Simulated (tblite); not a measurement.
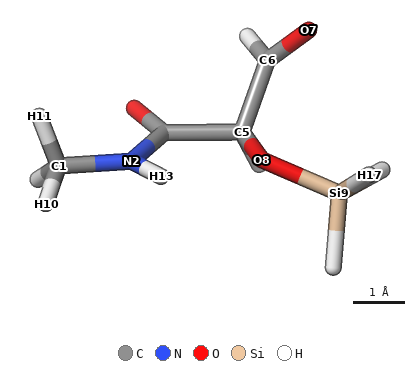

Fig. 1: The starting structure (stick view, seen at a tilt; atoms are numbered from 1 in the order of the input).

Run report: C₄H₉NO₃Si, geometry relaxation (part 1 of 3)

The run: geometry relaxation of C₄H₉NO₃Si. Method and program: GFN2-xTB geometry optimisation, gas phase (tblite 0.8.0).

It belongs to a series of runs on one base structure; here: CH2 replaced by C=O.

### Input file
```
{"job": {"kind": "relax", "xc": "GFN2-xTB", "basis": "xTB"}, "charge": 0, "multiplicity": 1}
C      2.334700     1.243100    -1.439600
N      1.190600     0.579200    -0.865300
C      0.918800     0.633500     0.492800
O      1.597700     1.262400     1.289700
C     -0.352000    -0.136900     0.920000
C     -1.238800     0.794400     1.745000
O     -2.442300     0.946700     1.580400
O     -0.980300    -0.699600    -0.223700
Si    -1.965300    -2.035200    -0.022300
H      2.524300     0.802700    -2.412400
H      2.079100     2.303400    -1.555300
H      3.197700     1.138800    -0.790500
H      0.520900     0.090400    -1.437500
H      0.018000    -0.927800     1.580400
H     -0.722100     1.320500     2.578800
H     -1.196800    -3.231100    -0.400700
H     -3.163600    -1.908300    -0.886800
H     -2.329300    -2.169900     1.408600
```

The first line tells a small driver script what to run in tblite; the rest is the geometry in Å.

Hardware: 1 CPU thread, shared host.

Run as:
```bash
OMP_NUM_THREADS=1 python <driver script> task.json out
```

### What the program printed
```
step      E/eV     max force
  0    -817.22228    2.288
  1    -817.31056    2.984
  2    -817.37308    0.791
  3    -817.39686    0.505
  4    -817.41683    0.282
  5    -817.42708    0.263
  6    -817.43462    0.298
  7    -817.44327    0.235
  8    -817.45055    0.169
  9    -817.45422    0.173
 10    -817.45773    0.188
 11    -817.46233    0.176
 12    -817.46740    0.167
 13    -817.47203    0.136
 14    -817.47562    0.142
 15    -817.47870    0.192
 16    -817.48190    0.217
 17    -817.48510    0.176
 18    -817.48833    0.135
 19    -817.49190    0.154
 20    -817.49574    0.177
 21    -817.49945    0.187
 22    -817.50272    0.141
 23    -817.50540    0.140
 24    -817.50796    0.146
 25    -817.51134    0.164
 26    -817.51619    0.188
 27    -817.52224    0.193
 28    -817.52830    0.205
 29    -817.53317    0.188
 30    -817.53695    0.139
 31    -817.54128    0.174
 32    -817.54695    0.188
 33    -817.54706    0.359
 34    -817.55701    0.235
 35    -817.56214    0.227
 36    -817.57379    0.472
 37    -817.58137    0.290
 38    -817.58898    0.287
 39    -817.59955    0.383
 40    -817.60884    0.170
 41    -817.61774    0.146
 42    -817.62298    0.156
 43    -817.62952    0.195
 44    -817.63720    0.239
 45    -817.64558    0.206
 46    -817.65241    0.179
 47    -817.65795    0.152
 48    -817.66301    0.147
 49    -817.66744    0.153
 50    -817.67058    0.107
 51    -817.67249    0.098
 52    -817.67407    0.128
 53    -817.67594    0.136
 54    -817.67819    0.100
 55    -817.68034    0.098
 56    -817.68196    0.087
 57    -817.68322    0.093
 58    -817.68443    0.087
 59    -817.68574    0.091
 60    -817.68729    0.121
 61    -817.68924    0.113
 62    -817.69165    0.115
 63    -817.69426    0.102
 64    -817.69654    0.133
 65    -817.69819    0.119
 66    -817.69932    0.079
 67    -817.70034    0.073
 68    -817.70150    0.109
 69    -817.70288    0.155
 70    -817.70436    0.117
 71    -817.70598    0.119
 72    -817.70772    0.121
 73    -817.71029    0.203
 74    -817.71287    0.182
 75    -817.71537    0.144
 76    -817.71697    0.088
 77    -817.71810    0.108
 78    -817.71935    0.106
 79    -817.72114    0.093
 80    -817.72359    0.107
 81    -817.72505    0.065
 82    -817.72603    0.066
 83    -817.72686    0.091
 84    -817.72798    0.108
 85    -817.72961    0.145
 86    -817.72751    0.252
 87    -817.73202    0.091
 88    -817.73264    0.066
 89    -817.73348    0.057
 90    -817.73372    0.055
 91    -817.73403    0.054
 92    -817.73476    0.056
 93    -817.73524    0.063
 94    -817.73619    0.073
 95    -817.73704    0.071
 96    -817.73789    0.068
 97    -817.73860    0.069
 98    -817.73926    0.053
 99    -817.73981    0.054
100    -817.74031    0.045
101    -817.74076    0.041
102    -817.74119    0.053
103    -817.74154    0.036
104    -817.74183    0.048
105    -817.74207    0.039
106    -817.74225    0.027
107    -817.74236    0.016
108    -817.74241    0.015
109    -817.74245    0.024
110    -817.74250    0.017
111    -817.74257    0.020
112    -817.74266    0.018
113    -817.74271    0.017
114    -817.74275    0.015
115    -817.74279    0.016
116    -817.74286    0.027
117    -817.74298    0.040
118    -817.74315    0.044
119    -817.74331    0.032
120    -817.74344    0.031
121    -817.74354    0.021
122    -817.74364    0.023
123    -817.74371    0.023
124    -817.74383    0.028
125    -817.74394    0.027
126    -817.74408    0.029
127    -817.74426    0.031
128    -817.74443    0.038
129    -817.74457    0.037
130    -817.74467    0.026
131    -817.74475    0.023
132    -817.74482    0.020
133    -817.74487    0.018
134    -817.74492    0.016
135    -817.74496    0.017
136    -817.74500    0.019
137    -817.74505    0.019
138    -817.74510    0.018
139    -817.74513    0.011
140    -817.74516    0.012
141    -817.74518    0.010
142    -817.74520    0.012
143    -817.74524    0.013
144    -817.74527    0.015
145    -817.74531    0.013
146    -817.74534    0.011
147    -817.74536    0.012
148    -817.74538    0.010
149    -817.74540    0.010
150    -817.74542    0.009
```

### Trajectory as extended XYZ (Å, eV, eV/Å), 27 of the 151 frames kept, from step=0 to step=150
```
18
Properties=species:S:1:pos:R:3:forces:R:3 step=0 energy=-817.22228
C     2.3347    1.2431   -1.4396   -0.5920   0.2160  -0.1380
N     1.1906    0.5792   -0.8653   -0.4390  -0.2890   2.2270
C     0.9188    0.6335    0.4928    0.7380   0.7950  -1.2840
O     1.5977    1.2624    1.2897   -0.4990  -0.6530  -0.5460
C    -0.3520   -0.1369    0.9200    0.0060   0.2870  -0.7990
C    -1.2388    0.7944    1.7450   -1.9530   0.0140  -0.1280
O    -2.4423    0.9467    1.5804    2.1650  -0.4160   0.0320
O    -0.9803   -0.6996   -0.2237   -0.3560  -0.3750   1.1130
Si   -1.9653   -2.0352   -0.0223   -0.3190   0.2060  -0.0450
H     2.5243    0.8027   -2.4124    0.1480   0.0120  -0.0590
H     2.0791    2.3034   -1.5553    0.3300  -0.0160  -0.0630
H     3.1977    1.1388   -0.7905    0.0220   0.0170   0.0830
H     0.5209    0.0904   -1.4375    0.0150   0.0080  -0.0580
H     0.0180   -0.9278    1.5804   -0.0840   0.0050   0.2030
H    -0.7221    1.3205    2.5788    0.1250  -0.2490  -0.4380
H    -1.1968   -3.2311   -0.4007    0.0710   0.1690  -0.0060
H    -3.1636   -1.9083   -0.8868    0.5500   0.1960   0.2640
H    -2.3293   -2.1699    1.4086    0.0740   0.0720  -0.3600
18
Properties=species:S:1:pos:R:3:forces:R:3 step=6 energy=-817.43462
C     2.3074    1.2447   -1.4373   -0.0100  -0.0010   0.0260
N     1.1887    0.5588   -0.8323   -0.0690   0.0480  -0.1510
C     0.9082    0.6595    0.4690    0.1910  -0.0120   0.2280
O     1.5917    1.2434    1.2850   -0.1650  -0.0530  -0.1150
C    -0.3500   -0.1267    0.9051    0.0220  -0.0590  -0.0230
C    -1.2417    0.7732    1.7303    0.1170   0.0650   0.0120
O    -2.4129    0.9151    1.5507   -0.2200  -0.0470  -0.0710
O    -1.0209   -0.7226   -0.1565    0.0430   0.0500  -0.1670
Si   -1.9800   -2.0430   -0.0090    0.0070   0.0240   0.0310
H     2.5252    0.8034   -2.4036   -0.0140  -0.0550  -0.0680
H     2.1025    2.3091   -1.5625   -0.0560   0.0390  -0.0190
H     3.1763    1.1443   -0.7916    0.0450  -0.0030   0.1040
H     0.5184    0.0935   -1.4252   -0.0740  -0.0110  -0.0020
H     0.0153   -0.8956    1.5965    0.1350  -0.0210   0.1700
H    -0.6938    1.2915    2.5358    0.0760   0.0040  -0.0320
H    -1.1877   -3.2054   -0.4029    0.1200  -0.0580  -0.0460
H    -3.1211   -1.8672   -0.8798   -0.0030   0.1990  -0.1130
H    -2.3346   -2.1697    1.3902   -0.1450  -0.1050   0.2360
18
Properties=species:S:1:pos:R:3:forces:R:3 step=12 energy=-817.46740
C     2.2987    1.2429   -1.4369    0.0250   0.0770  -0.0660
N     1.1675    0.5749   -0.8433   -0.0220  -0.0470   0.1290
C     0.9130    0.6431    0.4666    0.0070   0.1290   0.0170
O     1.5800    1.2422    1.2818    0.0900  -0.0140  -0.0070
C    -0.3330   -0.1466    0.9056   -0.1030   0.0110   0.1170
C    -1.2364    0.7649    1.7098    0.0380   0.0270   0.0340
O    -2.4125    0.8879    1.5341    0.0250  -0.0680  -0.0380
O    -1.0042   -0.7427   -0.1502    0.0900  -0.0720   0.0640
Si   -1.9888   -2.0427    0.0160    0.0820  -0.1230  -0.0310
H     2.5219    0.7935   -2.4016    0.0190  -0.0170   0.0340
H     2.0925    2.3075   -1.5731    0.0090   0.0080  -0.0270
H     3.1582    1.1469   -0.7712   -0.0580  -0.0030  -0.0190
H     0.4946    0.0958   -1.4194   -0.0580  -0.0370  -0.0990
H     0.0423   -0.8841    1.6341   -0.0020  -0.0530  -0.0490
H    -0.6795    1.2964    2.4995   -0.0080   0.0710  -0.0010
H    -1.1608   -3.1905   -0.4059   -0.1290   0.0740   0.0770
H    -3.0793   -1.7729   -0.9025    0.0150   0.0520  -0.0020
H    -2.3830   -2.2101    1.4184   -0.0190  -0.0160  -0.1310
18
Properties=species:S:1:pos:R:3:forces:R:3 step=17 energy=-817.48510
C     2.2819    1.2464   -1.4412   -0.0220  -0.0270   0.0220
N     1.1451    0.5815   -0.8427    0.0320   0.0520  -0.0350
C     0.9139    0.6521    0.4729    0.0490  -0.0940  -0.0190
O     1.6032    1.2427    1.2757    0.0030   0.0140  -0.0410
C    -0.3182   -0.1574    0.9319    0.1160  -0.0060  -0.0060
C    -1.2318    0.7624    1.7094   -0.0200  -0.0500  -0.0120
O    -2.4093    0.8555    1.5201    0.0350  -0.0110   0.0260
O    -0.9549   -0.7846   -0.1236   -0.0340   0.0690   0.0580
Si   -1.9882   -2.0456    0.0180   -0.0120   0.0740  -0.0320
H     2.5251    0.7793   -2.3929   -0.0410   0.0020   0.0240
H     2.0811    2.3103   -1.5931   -0.0040  -0.0390  -0.0290
H     3.1295    1.1512   -0.7612   -0.0200   0.0500  -0.0070
H     0.4744    0.1004   -1.4275    0.0330   0.0490   0.1040
H     0.0653   -0.8984    1.6500    0.0520   0.0680   0.0850
H    -0.6831    1.3375    2.4769   -0.0640   0.0140  -0.0350
H    -1.1732   -3.1873   -0.3902   -0.0260  -0.1680  -0.0470
H    -3.0389   -1.6901   -0.9158   -0.0400  -0.0220  -0.0300
H    -2.4304   -2.2497    1.3953   -0.0350   0.0270  -0.0280
18
Properties=species:S:1:pos:R:3:forces:R:3 step=23 energy=-817.50540
C     2.2610    1.2517   -1.4475   -0.0120  -0.0070  -0.0020
N     1.1259    0.6032   -0.8383   -0.0020  -0.0190  -0.0120
C     0.9426    0.6453    0.4834   -0.0240   0.0420   0.0440
O     1.6498    1.2481    1.2606    0.0130  -0.0370   0.0890
C    -0.2708   -0.1739    0.9735   -0.0030   0.0170  -0.0170
C    -1.2170    0.7497    1.7070   -0.0490   0.0540   0.0020
O    -2.3950    0.7915    1.5052   -0.0390  -0.0570  -0.0200
O    -0.9051   -0.8206   -0.0699    0.0880  -0.1050  -0.0310
Si   -1.9867   -2.0440   -0.0019   -0.0620   0.0330   0.0210
H     2.5119    0.7538   -2.3788    0.0280  -0.0290  -0.0350
H     2.0605    2.3067   -1.6390   -0.0390   0.0430  -0.0390
H     3.0934    1.1849   -0.7480    0.0610   0.0400  -0.0230
H     0.4470    0.1168   -1.4043   -0.0160  -0.0130   0.0090
H     0.1247   -0.8835    1.7173    0.0010   0.0270   0.0140
H    -0.7121    1.3990    2.4387    0.0800  -0.0020   0.0500
H    -1.2309   -3.2421   -0.3892   -0.0440   0.0300  -0.0730
H    -3.0003   -1.6027   -0.9469    0.0470  -0.0670  -0.0280
H    -2.5077   -2.2775    1.3399   -0.0250   0.0500   0.0520
18
Properties=species:S:1:pos:R:3:forces:R:3 step=29 energy=-817.53317
C     2.2345    1.2643   -1.4679    0.0080   0.0520  -0.0380
N     1.1116    0.6360   -0.8166    0.0240  -0.0070   0.0910
C     0.9769    0.6493    0.5119    0.0720  -0.0570   0.0280
O     1.7049    1.2206    1.2940    0.0160   0.0540  -0.0380
C    -0.2145   -0.1873    1.0179   -0.0570  -0.0690   0.0510
C    -1.2081    0.7347    1.6895    0.0280  -0.0940  -0.0150
O    -2.3861    0.6784    1.4896   -0.0510   0.0820   0.0180
O    -0.7726   -0.9523    0.0111   -0.0060  -0.0360   0.0680
Si   -2.0088   -2.0287    0.0025    0.0820  -0.0140  -0.0370
H     2.5059    0.7095   -2.3645   -0.0170   0.0090   0.0390
H     2.0037    2.2990   -1.7335   -0.0050  -0.0140  -0.0480
H     3.0715    1.2705   -0.7670   -0.0470   0.0130  -0.0400
H     0.4097    0.1381   -1.3457    0.0650   0.0010  -0.0580
H     0.1987   -0.8167    1.8223   -0.0040  -0.0530   0.0230
H    -0.7293    1.4510    2.3871   -0.1060  -0.1100  -0.1090
H    -1.3598   -3.2706   -0.4488   -0.0180   0.0950   0.0480
H    -2.9144   -1.5279   -1.0221   -0.0290   0.0630   0.0460
H    -2.6324   -2.2616    1.3018    0.0460   0.0860  -0.0280
18
Properties=species:S:1:pos:R:3:forces:R:3 step=35 energy=-817.56214
C     2.1907    1.2864   -1.4907    0.0130  -0.0530   0.0630
N     1.0937    0.6650   -0.7837   -0.0230   0.0070  -0.1000
C     1.0200    0.6329    0.5504   -0.0880  -0.0530  -0.0610
O     1.7676    1.2103    1.3080   -0.0970  -0.0670   0.0000
C    -0.1552   -0.2400    1.0865    0.0620   0.0230   0.0020
C    -1.2075    0.6768    1.6555   -0.0200   0.0290  -0.0240
O    -2.3838    0.5737    1.4575    0.0280  -0.1410  -0.1760
O    -0.6328   -1.1291    0.1459    0.1130   0.0320   0.0120
Si   -2.0166   -1.9924   -0.0008   -0.0190   0.1120  -0.0100
H     2.4913    0.6622   -2.3307   -0.0300   0.0020  -0.0050
H     1.9374    2.2858   -1.8553   -0.0890  -0.0790   0.0450
H     3.0191    1.3687   -0.7902    0.0580   0.0900   0.0220
H     0.3948    0.1619   -1.3099   -0.0100  -0.0660   0.0080
H     0.2758   -0.7786    1.9481   -0.0330  -0.0200   0.0150
H    -0.7772    1.4728    2.2781    0.0570   0.0700   0.1370
H    -1.4714   -3.2576   -0.4813    0.0820  -0.0650  -0.0440
H    -2.8029   -1.3654   -1.0608   -0.0320   0.0890   0.1020
H    -2.7517   -2.2272    1.2350    0.0270   0.0910   0.0150
18
Properties=species:S:1:pos:R:3:forces:R:3 step=40 energy=-817.60884
C     2.1542    1.2942   -1.4958   -0.0490  -0.0260   0.0140
N     1.0657    0.6750   -0.7699   -0.0060  -0.0810  -0.0550
C     1.0287    0.5990    0.5646    0.0300   0.0450   0.0320
O     1.7770    1.1883    1.3114    0.0480   0.0140   0.0540
C    -0.1061   -0.2935    1.1399    0.0730  -0.0930  -0.0380
C    -1.2011    0.6200    1.6108    0.0050   0.0150  -0.0490
O    -2.3620    0.4617    1.3613    0.0400  -0.0400  -0.1360
O    -0.5204   -1.2796    0.2732   -0.1190   0.0300  -0.0350
Si   -2.0072   -1.9315    0.0012    0.1340   0.0830   0.0650
H     2.4735    0.6290   -2.2969    0.0800  -0.0060   0.0190
H     1.8582    2.2497   -1.9351   -0.0940  -0.0200   0.0710
H     2.9776    1.4685   -0.8023   -0.0740  -0.0160  -0.0110
H     0.3861    0.1504   -1.2978   -0.0500  -0.1100  -0.0010
H     0.3188   -0.7560    2.0504    0.0200   0.0730  -0.0460
H    -0.8145    1.4655    2.1973   -0.0620   0.0560   0.1350
H    -1.5113   -3.2091   -0.5085   -0.0140   0.0230  -0.0920
H    -2.7040   -1.1617   -1.0289    0.0080   0.0270   0.0630
H    -2.8220   -2.1636    1.1868    0.0300   0.0250   0.0100
18
Properties=species:S:1:pos:R:3:forces:R:3 step=46 energy=-817.65241
C     2.1078    1.2816   -1.5012    0.0850   0.0020   0.0310
N     1.0594    0.6198   -0.7620    0.0740  -0.0090   0.0120
C     1.0509    0.5809    0.5760   -0.0490  -0.0270  -0.0580
O     1.7939    1.1895    1.3139   -0.0040  -0.0060  -0.1790
C    -0.0657   -0.3180    1.1627   -0.0620   0.1130   0.0990
C    -1.1900    0.5924    1.5695    0.0040  -0.0010   0.0800
O    -2.3220    0.4133    1.2200   -0.0360   0.0710  -0.0650
O    -0.4675   -1.3233    0.3177    0.0530   0.0290   0.0620
Si   -1.9830   -1.8787    0.0162   -0.0350   0.0050  -0.0450
H     2.5058    0.6188   -2.2696   -0.1080   0.0580  -0.0750
H     1.7553    2.2169   -1.9429   -0.0340  -0.1060  -0.0660
H     2.9103    1.5122   -0.8055    0.0350   0.0820   0.1200
H     0.3800    0.0776   -1.2788    0.0420  -0.0470   0.1470
H     0.3590   -0.7276    2.0926    0.0040  -0.0890   0.0200
H    -0.8899    1.4369    2.2112    0.0260  -0.0590  -0.0150
H    -1.5341   -3.1407   -0.5761   -0.0300   0.0500  -0.0090
H    -2.6563   -1.0386   -0.9668   -0.0240   0.0160  -0.0850
H    -2.8228   -2.1065    1.1848    0.0580  -0.0820   0.0270
18
Properties=species:S:1:pos:R:3:forces:R:3 step=52 energy=-817.67407
C     2.1055    1.2727   -1.4954   -0.0520  -0.0270  -0.0310
N     1.0807    0.5726   -0.7578   -0.0120   0.0070   0.0290
C     1.0550    0.5819    0.5769    0.0230  -0.0570   0.0030
O     1.8102    1.2052    1.2878   -0.0610   0.0330   0.0570
C    -0.0665   -0.3100    1.1797    0.0260   0.0280   0.0160
C    -1.1985    0.5936    1.5729    0.1140   0.0210   0.0120
O    -2.3121    0.4466    1.1550   -0.0440   0.0390   0.0100
O    -0.4593   -1.3105    0.3226    0.0170   0.0160   0.0020
Si   -1.9768   -1.8530    0.0117   -0.1030  -0.0030  -0.0760
H     2.5070    0.6350   -2.2814    0.0270  -0.0230   0.0270
H     1.7072    2.1833   -1.9462   -0.0150   0.0240  -0.0010
H     2.8920    1.5378   -0.7875   -0.0330   0.0110  -0.0730
H     0.3941    0.0142   -1.2445    0.0600  -0.0300  -0.0220
H     0.3663   -0.7389    2.0959   -0.0170  -0.0010   0.0600
H    -0.9174    1.4111    2.2532    0.0190  -0.0040   0.0200
H    -1.5467   -3.1017   -0.6151    0.0250  -0.0100   0.0000
H    -2.6720   -1.0260   -0.9693    0.0020   0.0220  -0.0320
H    -2.7774   -2.1077    1.2031    0.0250  -0.0440  -0.0020
18
Properties=species:S:1:pos:R:3:forces:R:3 step=58 energy=-817.68443
C     2.0901    1.2664   -1.5018   -0.0090   0.0020   0.0070
N     1.0915    0.5460   -0.7479    0.0150  -0.0170   0.0030
C     1.0581    0.5697    0.5869   -0.0170   0.0700   0.0120
O     1.7868    1.2247    1.2966    0.0170   0.0290   0.0470
C    -0.0646   -0.3155    1.1945    0.0010  -0.0440  -0.0480
C    -1.1868    0.6034    1.5769   -0.0030  -0.0220   0.0170
O    -2.2929    0.4850    1.1290   -0.0240   0.0280   0.0210
O    -0.4634   -1.3080    0.3291   -0.0150   0.0130  -0.0070
Si   -1.9855   -1.8326   -0.0109    0.0800  -0.0180   0.0290
H     2.5111    0.6299   -2.2796   -0.0190   0.0060   0.0230
H     1.6644    2.1640   -1.9563   -0.0270  -0.0380  -0.0270
H     2.8745    1.5678   -0.8084   -0.0030   0.0030  -0.0050
H     0.4330   -0.0465   -1.2324    0.0110  -0.0400   0.0080
H     0.3522   -0.7450    2.1198   -0.0040  -0.0050  -0.0360
H    -0.9135    1.3952    2.2886    0.0500   0.0280   0.0010
H    -1.5420   -3.0761   -0.6412   -0.0040   0.0010  -0.0370
H    -2.6851   -1.0007   -0.9861    0.0210   0.0000   0.0250
H    -2.7366   -2.1214    1.2048   -0.0700   0.0070  -0.0330
18
Properties=species:S:1:pos:R:3:forces:R:3 step=63 energy=-817.69426
C     2.0663    1.2650   -1.5101    0.0090  -0.0450   0.0300
N     1.1080    0.5247   -0.7258   -0.0450  -0.0160   0.0370
C     1.0558    0.5805    0.6076    0.0440  -0.0810   0.0280
O     1.7589    1.2552    1.3252   -0.0460   0.0410  -0.0810
C    -0.0592   -0.3264    1.2083   -0.0180   0.0660   0.0480
C    -1.1722    0.6057    1.5899    0.0000   0.0720  -0.0340
O    -2.2763    0.5224    1.1283    0.0320  -0.0390   0.0670
O    -0.4530   -1.3170    0.3410   -0.0130   0.0000  -0.0070
Si   -1.9718   -1.8243   -0.0258   -0.0840  -0.0010  -0.0360
H     2.5042    0.6126   -2.2632    0.0200   0.0100  -0.0470
H     1.5918    2.1206   -2.0002    0.0460  -0.0590   0.0460
H     2.8485    1.6142   -0.8374   -0.0320   0.0830  -0.0110
H     0.4877   -0.1189   -1.1976   -0.0280   0.0010   0.0480
H     0.3484   -0.7540    2.1378    0.0480  -0.0210  -0.0530
H    -0.8765    1.3943    2.3010   -0.0090  -0.0440  -0.0230
H    -1.5526   -3.0559   -0.6937    0.0480   0.0010  -0.0010
H    -2.6559   -0.9624   -0.9870    0.0320  -0.0020   0.0220
H    -2.7610   -2.1300    1.1633   -0.0050   0.0310  -0.0330
```

The GFN2-xTB geometry optimisation behind this (18 atoms in its input) took 0.97 s of wall time on one thread of Arm Neoverse V2, with a peak memory of 0.18 GiB. The machine was shared with other jobs.
